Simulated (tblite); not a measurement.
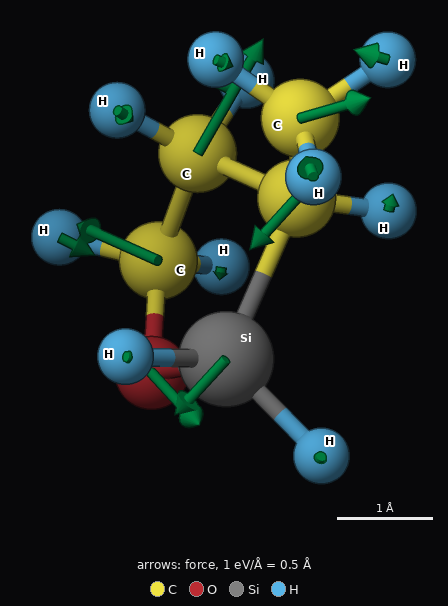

Starting geometry of C$_{4}$H$_{10}$OSi with the computed forces as green arrows. The picture is a ball-and-stick view, seen from a free direction.

Theory: GFN2-xTB geometry optimisation, gas phase in tblite. 

**What follows when this structure is relaxed?**

It isn't relaxed: the largest force vector, on C atoms, is 2.82 eV/Å. The final displacements have little in common with the starting forces (cosine between the two patterns 0.19). The largest moves after the best rigid fit, 0.64 Å, are those of H atoms. Largest moves by element: H 0.64 Å, O 0.21 Å, Si 0.15 Å, C 0.10 Å. Among the contacts that change: O–Si 1.709 → 1.635 Å, C–O 1.356 → 1.411 Å, C–C 1.473 → 1.527 Å, C–H 1.135 → 1.093 Å. Bond angles that change, for instance: C–C–H 105.7° → 112.8°, C–C–H 114.3° → 108.1°, C–C–H 106.5° → 112.1°. Among other motions, torsion angles change about C–C by about 40°. Over 68 geometry steps the energy falls by 13.7 kcal/mol. The run took 0.3 s on 1 thread of Arm Neoverse V2, with other jobs on the host.
